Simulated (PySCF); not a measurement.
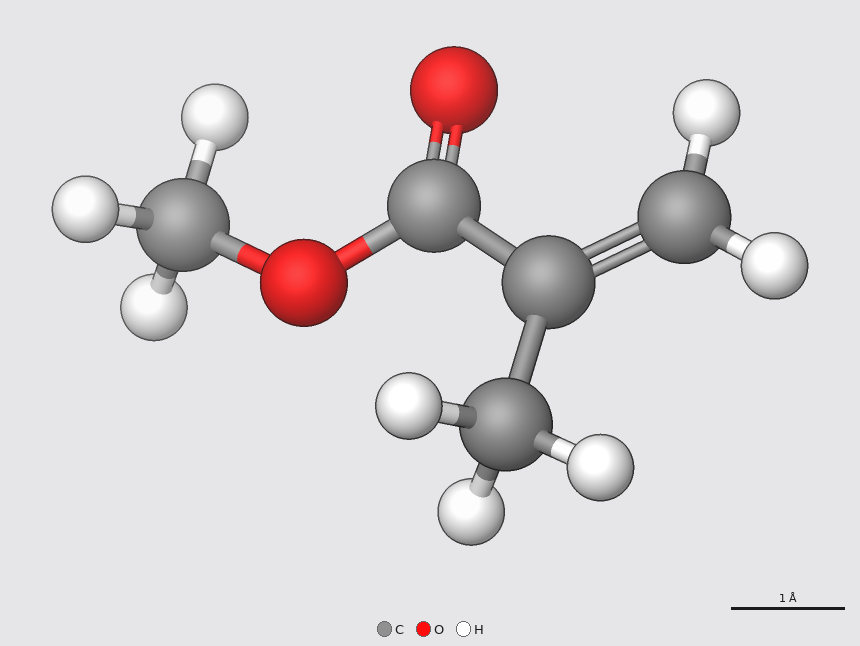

Rendered structure (ball-and-stick style). Multiple sticks mark multiple bonds (one Kekulé form).

Computed geometry: PBE0-D3(BJ)/def2-SVP optimisation. No frequency run is at hand to confirm it as a minimum.

**Count the atoms of each element.**

C₅H₈O₂, 15 atoms: 5 carbon, 8 hydrogen and 2 oxygen.

**Give a SMILES string for it.**

C=C(C)C(=O)OC

**Does it have rings?**

It has no ring.

**Name some functional groups or characteristic bonds that it holds.**

Among them: ester, alkene.

**Count the bonded pairs by element.**

8 C–H, 3 C–C, 3 C–O.

The parts below concern this one geometry. Atoms keep their numbers from picture to picture.

## Polarisability

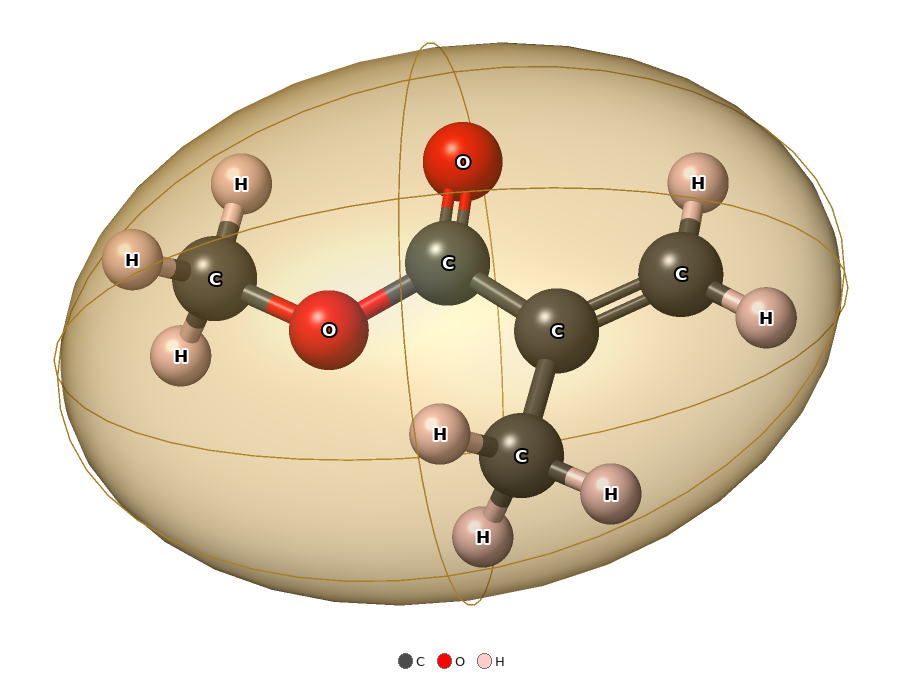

The ellipsoid shows the static dipole polarisability: its half-axes are proportional to the principal values. No frequency run is at hand to confirm it as a minimum. Level of theory: PBE0/def2-SVPD (PySCF 2.14.0).

**Give the principal values, the mean and the anisotropy.**

Principal values 49.2, 69.6, 90.7 bohr³; mean 69.8 bohr³ (10.35 Å³); anisotropy 36.0 bohr³, so the longest axis is 1.84 times the shortest.

## Excitation

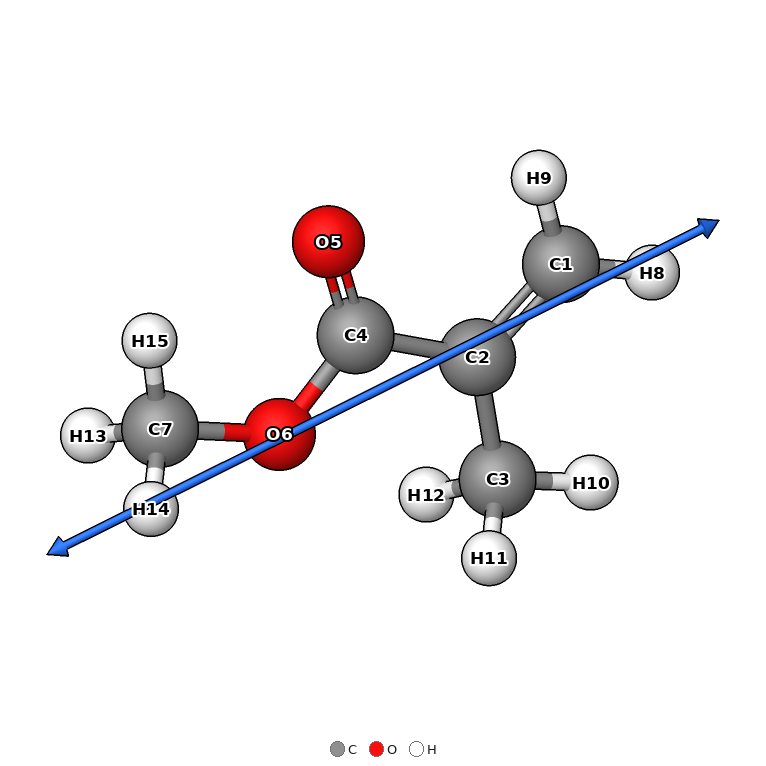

The double arrow shows the direction of the transition dipole to excited singlet state 2 (its length means nothing). No frequency run is at hand to confirm it as a minimum. Level of theory: TDDFT PBE0/def2-SVPD, vertical, gas phase, core orbitals frozen in the response (PySCF 2.14.0).

**How is the transition polarised?**

Close to the long direction C1···C7.

**Where does the transition lie, and how strong is it?**

6.01 eV (206 nm), oscillator strength 0.22, mainly HOMO → LUMO (weight 0.95); transition dipole 3.12 D.

## Quadrupole coupling

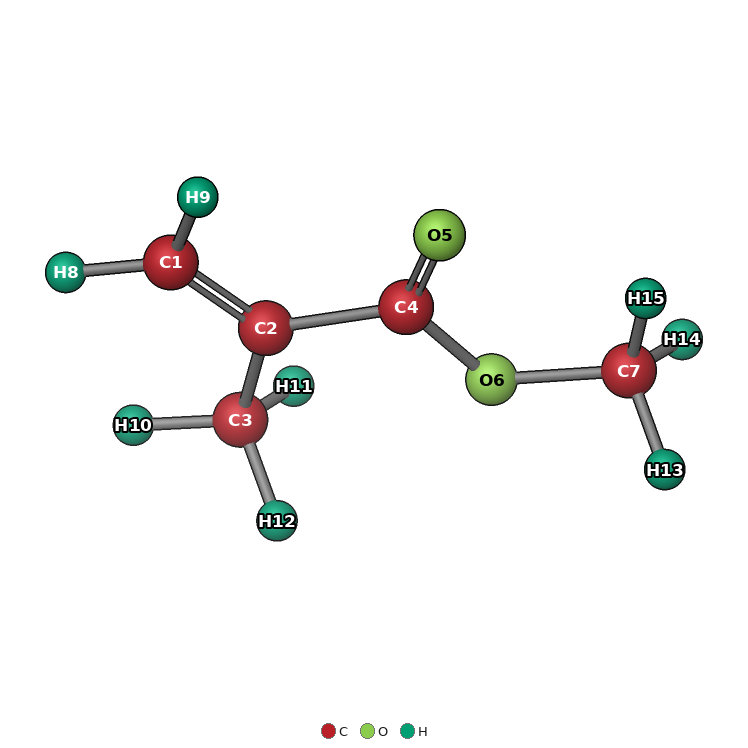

No frequency run is at hand to confirm it as a minimum. Electric field gradients from the ground-state density, PBE0/pcSseg-1 in cyclohexane (IEF-PCM) (PySCF 2.14.0), non-relativistic apart from any core potentials.

Give the largest field-gradient component, the quadrupole coupling constant and the asymmetry for 17O at O5 (Q = −25.6 mb), 17O at O6 (Q = −25.6 mb), 2H at H8 (Q = 2.86 mb), 2H at H9 (Q = 2.86 mb).

| atom | V_zz (a.u.) | e²qQ/h (MHz) | η |
| --- | --- | --- | --- |
| O5 | −1.489 | 8.96 | 0.03 |
| O6 | 1.725 | −10.38 | 0.33 |
| H8 | 0.304 | 0.204 | 0.04 |
| H9 | 0.300 | 0.202 | 0.02 |

Wall time of the runs with 15 atoms in the input: PBE0/pcSseg-1 NMR shielding, 33 s; TDDFT PBE0/def2-SVPD, 56 s; PBE0-D3(BJ)/def2-SVP geometry optimisation, 1.8 min. They ran on one thread (processor not recorded). This isn't a like-for-like benchmark.
